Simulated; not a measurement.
# Amorphous As2Se3: valence band and core levels, part 7 of 7

How wide do site differences make the core lines of amorphous As2Se3?

DFT, PBE, plane-wave PAW, scalar-relativistic; PAW set soft_1.

So far. Step 7 (Valence states): The largest force component on a free atom is 0.048 eV/Å, a little over the usual target of 0.03 eV/Å.

## 8. Z+1 stand-in on atom 1

System of this step: As13Se22. The cell holds 35 atoms: 22 Se and 13 As. Its edges and angles: a = 9.924 Å, b = 9.924 Å, c = 9.924 Å, α = 90.0°, β = 90.0°, γ = 90.0°.

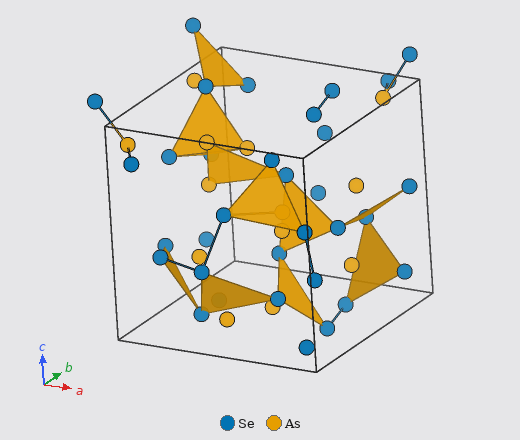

The cell of this step (selenium blue, arsenic orange). Bonds to atoms that aren't drawn are left out. Some periodic images of atoms are drawn too.

An atom with a screened core hole acts much like the next element, so total energies with that element on different sites give core-level shifts.

Input file input.yaml:

```yaml
crystal:
  lattice:
    - [9.9238207262, 0.0, 0.0]
    - [0.0, 9.9238207262, 0.0]
    - [0.0, 0.0, 9.9238207262]
  atoms:
    - { symbol: Se, position: [0.5271018033, 1.0823731163, 0.633284243] }
    - { symbol: As, position: [0.27852437, 0.381578572, 0.8253665511] }
    - { symbol: As, position: [-0.1805945393, 0.9816214858, 0.8926102856] }
    - { symbol: As, position: [0.6108777808, 0.4171291415, 0.4483494884] }
    - { symbol: As, position: [0.1670984003, 0.5573197875, 0.5465815548] }
    - { symbol: As, position: [0.5384613225, 1.037783715, 0.164198711] }
    - { symbol: As, position: [0.0647678471, 0.6572160977, -0.0202317442] }
    - { symbol: As, position: [0.8080423946, 0.7340406971, 0.5723117203] }
    - { symbol: As, position: [0.5486568503, 0.4020127107, 0.0880800545] }
    - { symbol: As, position: [0.0861952402, 0.0398512189, 0.9116326147] }
    - { symbol: As, position: [0.7435738231, 0.2167568461, 0.6301087291] }
    - { symbol: As, position: [0.3456881571, 0.6020946285, 0.7273772732] }
    - { symbol: As, position: [0.2994718803, 0.2277809412, 0.3510682411] }
    - { symbol: As, position: [0.8031871713, 0.6634207867, 0.2262982954] }
    - { symbol: Se, position: [0.7161682454, 0.7336589329, 1.0021772931] }
    - { symbol: Se, position: [-0.0603700791, 1.0728403956, 0.6180477412] }
    - { symbol: Se, position: [0.5709558092, 0.5444969976, 0.6558159743] }
    - { symbol: Se, position: [-0.2380250733, 0.4959714077, -0.014323366] }
    - { symbol: Se, position: [0.2267588775, 0.4848916077, 1.0411134272] }
    - { symbol: Se, position: [0.5033364851, 0.5574226257, 0.2746795036] }
    - { symbol: Se, position: [0.4775339892, 0.9510014008, 0.4075951441] }
    - { symbol: Se, position: [0.2235325517, 0.8374760424, -0.0835237247] }
    - { symbol: Se, position: [0.5751690728, 0.8781666864, 0.7298391563] }
    - { symbol: Se, position: [0.0629231191, 0.4118501617, 0.7137585194] }
    - { symbol: Se, position: [-0.0504254102, 0.1153002919, 0.379896025] }
    - { symbol: Se, position: [0.2381152932, 0.0054215134, 0.4209475372] }
    - { symbol: Se, position: [0.0549361297, 0.7724828037, 0.5920396377] }
    - { symbol: Se, position: [0.7641268155, 0.8696580109, 0.3683387447] }
    - { symbol: Se, position: [0.6829640054, 0.2335450962, 0.2090862414] }
    - { symbol: Se, position: [-0.055416516, 0.021610788, 1.0997885684] }
    - { symbol: Se, position: [0.7113342063, 0.2083725323, 0.8716193907] }
    - { symbol: Se, position: [1.0742321898, 0.3176639911, 0.3351591032] }
    - { symbol: Se, position: [0.0489963164, 0.6993092103, 0.2193595904] }
    - { symbol: Se, position: [0.8440652519, 0.5028551863, 0.4661178941] }
    - { symbol: Se, position: [0.3363254477, 0.1557962691, 0.1144794739] }
kpoints:
  mp_grid: { grid: [2, 2, 2] }
scf:
  occupations: { method: fermi_dirac, width: 0.03 }
  n_extra_bands: 27
hamiltonian:
  xc: pbe
  pseudopotentials: { kind: paw, paw: { folder: soft_1 } }
output:
  forces: true
  stress: true
```

The run is started by

```bash
$ dft run input.yaml --threads 8 --pin off --max-ram 23552MiB --backend cpu --events-out ev --progress --plain --runs-dir out
```

Numbers of over 12 decimals in the logs are rounded to 6 here.

Output:

```text
[...]
Crystal: 35 atoms, lattice volume = 977.320 Å³
Basis set: ecut = 420 eV, 19093 PW (Γ), exchange–correlation on 144×144×144 points (8 copies of the dense FFT grid, shifted against one another)
Bands: 301, of which v1, the nominal top of the filled ones, is band 274 counted from 1 (273 counted from 0)
Symmetry: 1 space group operations
[...]
k-points: 8
[...]
SCF iter   1: F=—  HF=-183454.345676 eV  |F-HF|=—  |Δ(HF+E_count)|=         —  Δρ=3.26e-2  dr2=3.29e1  ethr=3.10e-3  ⟨swp⟩=6.0  Hψ=8967  notcnv=0
[...]
SCF iter  19: F=-183448.336062 eV  HF=-183448.336062 eV  |F-HF|=6.53e-8  |Δ(HF+E_count)|=   1.84e-8  Δρ=1.75e-6  dr2=8.35e-8  ethr=1.83e-11  ⟨swp⟩=4.0  Hψ=7661  notcnv=0
SCF 1 converged in 19 iterations: F = -183448.336062 eV  dr2 = 8.35e-8
[...]
SCF converged after 19 iterations
Free energy (F): -183448.336062 eV
[...]
Internal energy: -183448.306711 eV  (E = F + TS)
E sigma→0 (E₀):  -183448.321387 eV
Entropy (-TS):   -0.029351 eV (-0.839 meV/atom)
Fermi energy:    6.764232 eV
[...]
--- Forces (eV/Å), atoms counted from 1 ---
  atom   1  Se     0.17600772     0.25078565     0.60609890
  atom   2  As     0.00874727    -0.01504552     0.00920596
  atom   3  As    -0.06960405     0.06779343     0.06351598
  atom   4  As    -0.10807324    -0.01975328    -0.13388373
  atom   5  As     0.02545456     0.02014704    -0.02352493
  atom   6  As    -0.13450918    -0.36592136    -0.22572190
  atom   7  As    -0.00818415     0.01225588    -0.02529148
  atom   8  As     0.05224276    -0.02405951    -0.00299551
  atom   9  As    -0.02870640    -0.05392736    -0.01886517
  atom  10  As     0.14185672    -0.01677738     0.00743491
  atom  11  As     0.00452902     0.11755245     0.34233761
  atom  12  As     0.02016474     0.00335420    -0.01560137
  atom  13  As     0.04114330    -0.00648035     0.07493019
  atom  14  As     0.04065517    -0.02516050    -0.06531937
  atom  15  Se    -0.05535817     0.06783115    -0.05060998
  atom  16  Se    -0.19207220    -0.00120090     0.08893452
  atom  17  Se    -0.05591416     0.04415714     0.08589707
  atom  18  Se     0.06298224    -0.07895853     0.03397671
  atom  19  Se    -0.00188913    -0.01962211     0.03141003
  atom  20  Se    -0.00035134     0.01992855     0.04002107
  atom  21  Se    -0.31351372    -0.13334159    -0.99509173
  atom  22  Se     0.00226914    -0.00258527     0.03211776
  atom  23  Se     0.01187404    -0.00909402     0.22632916
  atom  24  Se    -0.01215655     0.00191738     0.03624193
  atom  25  Se    -0.01278410     0.03231066    -0.12908966
  atom  26  Se     0.15622371    -0.06005361     0.00947898
  atom  27  Se    -0.02471133    -0.02779859     0.00459770
  atom  28  Se    -0.03524361    -0.02444423     0.03158147
  atom  29  Se     0.06774212     0.13598629     0.04117750
  atom  30  Se     0.00044108    -0.02512932    -0.02398643
  atom  31  Se     0.23719520     0.09260354     0.02467357
  atom  32  Se    -0.02082269     0.00296003    -0.03023898
  atom  33  Se    -0.01658841     0.00401847    -0.00336600
  atom  34  Se     0.02868113    -0.00831799     0.04070501
  atom  35  Se     0.01230072     0.04409529    -0.08705206
  max |Σ_I F_I| component: 2.82e-5 eV/Å
--- Stress (GPa, compression-positive) ---
        1.872394      -0.119473       0.112100
       -0.119473       2.377778       0.414325
        0.112100       0.414325       3.223131
  P = ⅓ Tr σ = 2.4911 GPa (24.911 kbar)
```

Wall time 56 s (8 threads of Arm Neoverse V1, shared host); peak memory 9.3 GiB; 7 min of CPU time.

This step gave:

```
free energy             : -183448.3361 eV
energy at zero smearing : -183448.3214 eV
smearing term TS        : 0.02935 eV
Fermi energy            : 6.764 eV
pressure                : 2.491 GPa
```

The largest force, 1.05 eV/Å, shows that the atoms would still move at this level, mesh and basis.

## 9. Z+1 stand-in on atom 2

System of this step: As13Se22. The cell holds 35 atoms: 13 As and 22 Se. Cell: a = 9.924 Å, b = 9.924 Å, c = 9.924 Å, α = 90.0°, β = 90.0°, γ = 90.0°.

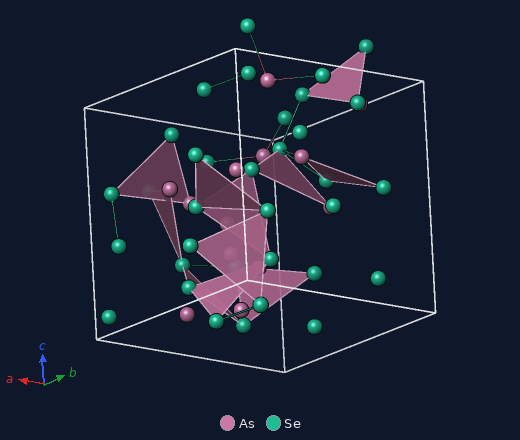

The cell of this step (arsenic pink, selenium teal). Bonds to atoms that aren't drawn are left out. Some periodic images of atoms are drawn too.

The same swap on atom 2.

input.yaml: that of step 8 with these lines changed.

```diff
@@ -6,4 +6,4 @@
   atoms:
-    - { symbol: Se, position: [0.5271018033, 1.0823731163, 0.633284243] }
-    - { symbol: As, position: [0.27852437, 0.381578572, 0.8253665511] }
+    - { symbol: As, position: [0.5271018033, 1.0823731163, 0.633284243] }
+    - { symbol: Se, position: [0.27852437, 0.381578572, 0.8253665511] }
     - { symbol: As, position: [-0.1805945393, 0.9816214858, 0.8926102856] }
```

Output:

```text
[...]
Crystal: 35 atoms, lattice volume = 977.320 Å³
Basis set: ecut = 420 eV, 19093 PW (Γ), exchange–correlation on 144×144×144 points (8 copies of the dense FFT grid, shifted against one another)
Bands: 301, of which v1, the nominal top of the filled ones, is band 274 counted from 1 (273 counted from 0)
Symmetry: 1 space group operations
[...]
k-points: 8
[...]
atom  32  Se     0.09282636     0.03208884    -0.02748060
  atom  33  Se     0.36304223    -0.10261743    -0.09986035
  atom  34  Se     0.21640317    -0.05948241     0.15815288
  atom  35  Se    -0.06056136     0.00568885    -0.09835852
  max |Σ_I F_I| component: 4.29e-5 eV/Å
--- Stress (GPa, compression-positive) ---
        1.982404      -0.161132       0.099294
       -0.161132       2.481049       0.070660
        0.099294       0.070660       2.965247
  P = ⅓ Tr σ = 2.4762 GPa (24.762 kbar)
[key lines of the parts left out:]
SCF converged after 13 iterations
Free energy (F): -183447.996367 eV
Fermi energy:    7.032167 eV
```

Wall time 43 s (8 threads); peak memory 9.3 GiB; 5.4 min of CPU time.

Numbers from this step:

| Item | Value |
| --- | --- |
| free energy | -183447.9964 eV |
| energy at zero smearing | -183447.9812 eV |
| smearing term TS | 0.03041 eV |
| Fermi energy | 7.032 eV |
| pressure | 2.476 GPa |

The run ends at a pressure of 2.48 GPa, with forces up to 0.62 eV/Å.

## 10. Z+1 stand-in on atom 3

System of this step: As13Se22. The cell holds 35 atoms: 13 As and 22 Se. Its edges and angles: a = 9.924 Å, b = 9.924 Å, c = 9.924 Å, α = 90.0°, β = 90.0°, γ = 90.0°.

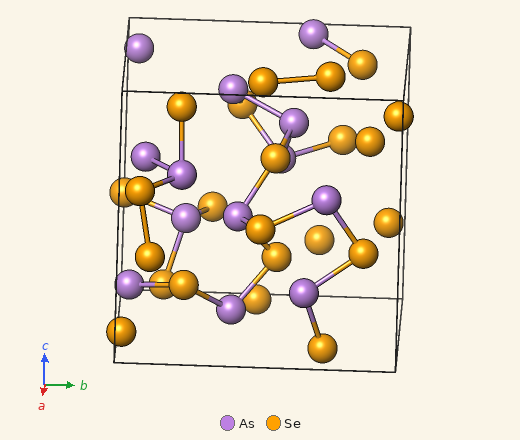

The cell of this step (arsenic purple, selenium orange). Bonds to atoms that aren't drawn are left out. Some periodic images of atoms are drawn too.

The same swap on atom 3.

input.yaml: that of step 9 with these lines changed.

```diff
@@ -7,4 +7,4 @@
     - { symbol: As, position: [0.5271018033, 1.0823731163, 0.633284243] }
-    - { symbol: Se, position: [0.27852437, 0.381578572, 0.8253665511] }
-    - { symbol: As, position: [-0.1805945393, 0.9816214858, 0.8926102856] }
+    - { symbol: As, position: [0.27852437, 0.381578572, 0.8253665511] }
+    - { symbol: Se, position: [-0.1805945393, 0.9816214858, 0.8926102856] }
     - { symbol: As, position: [0.6108777808, 0.4171291415, 0.4483494884] }
```

Output:

```text
[...]
Crystal: 35 atoms, lattice volume = 977.320 Å³
Basis set: ecut = 420 eV, 19093 PW (Γ), exchange–correlation on 144×144×144 points (8 copies of the dense FFT grid, shifted against one another)
Bands: 301, of which v1, the nominal top of the filled ones, is band 274 counted from 1 (273 counted from 0)
Symmetry: 1 space group operations
[...]
k-points: 8
[...]
atom  32  Se     0.04218517     0.01899772    -0.05568650
  atom  33  Se     0.00829261     0.03137308    -0.02600486
  atom  34  Se    -0.00467164     0.04207664     0.02650652
  atom  35  Se    -0.09657961     0.02034874    -0.14947397
  max |Σ_I F_I| component: 5.23e-5 eV/Å
--- Stress (GPa, compression-positive) ---
        2.071830      -0.335075      -0.154494
       -0.335075       2.651973       0.026296
       -0.154494       0.026296       2.654543
  P = ⅓ Tr σ = 2.4594 GPa (24.594 kbar)
[key lines of the parts left out:]
SCF converged after 14 iterations
Free energy (F): -183448.152759 eV
Fermi energy:    6.876982 eV
```

The job ended after 45 s (8 threads; peak memory 9.3 GiB).

This step gave:

| Quantity | Value |
| --- | --- |
| free energy | -183448.1528 eV |
| energy at zero smearing | -183448.1411 eV |
| smearing term TS | 0.02327 eV |
| Fermi energy | 6.877 eV |
| pressure | 2.459 GPa |

The run ends at a pressure of 2.46 GPa, with forces up to 0.78 eV/Å.

## 11. Shifts from the Z+1 runs

An atom with a screened core hole acts like the next element, so the difference of two such total energies is the shift between the two sites; positive is more bound. Shifts count from the last listed atom of each element.

```
atom  region  replaced by  shell meant  free energy (eV)  shift (eV)
 As1       -           Se           3d       -183448.336       -0.18
 As2       -           Se           3d       -183447.996       +0.16
 As3       -           Se           3d       -183448.153       +0.00
```

The stand-in's nearest image is 9.9 Å away. The method gives no absolute levels and the same shift for every shell of an atom.

## 12. Summary of results

| Property | Result |
| --- | --- |
| strongest listed peak within 13 eV of the zero, at 1486.7 eV | 1.0 eV binding, mostly Se 4p |
| strongest listed peak within 13 eV of the zero, at 21.2 eV | 1.0 eV binding, mostly Se 4p |
| spread of the As level over the listed sites | 0.34 eV |

What this shows: Over the listed sites the core levels spread as follows: As 0.34 eV. Among the sites run, the most bound As 3d level is that of As2, bonded to 2 Se and 1 As; the least bound, 0.34 eV shallower, that of As1, bonded to 2 Se and 1 As. With the next element in place the extra electron enters the lowest empty band of the cell, and its attraction to the stand-in enters the order. At 21.2 eV the valence spectrum has its highest listed peaks within 10.5 eV at 1.0 eV (Se 4p), 2.4 eV (Se 4p) and 3.4 eV (Se 4p). At 1486.7 eV the valence spectrum has its highest listed peaks within 17.1 eV at 1.0 eV (Se 4p), 2.5 eV (Se 4p), 3.4 eV (Se 4p), 9.7 eV (mixed, As 4s leading) and 13.2 eV (Se 4s). The shell named is the one with most of the intensity, cross sections included, not always the one with most states there. In the main run, from 1486.7 eV towards hard X-rays the Se 4s share grows by 18 points, as its cross section falls more slowly with photon energy than those of the shells it gains on. The spectra rest on a 2×2×2 mesh, so closely spaced maxima can be ripples of the mesh. The dynamics last under a picosecond in a cell of a few dozen atoms, so the model holds more coordination defects than a real glass, and only a few sites got holes.

[Logs are printed without paths, hosts, clocks, repeated set-up lines and the standing remarks that a program may print on its own settings, such as how far it seeks lower states.]

[Hosts, paths, dates, database ids (printed as entryN), source tags and the programs' standing remarks are cut or masked in the printed files.]

[Maps of the electrostatic potential energy from the program leave out the sawtooth potential of an applied field or a dipole correction, so their vacuum need not be flat; work functions include it.]
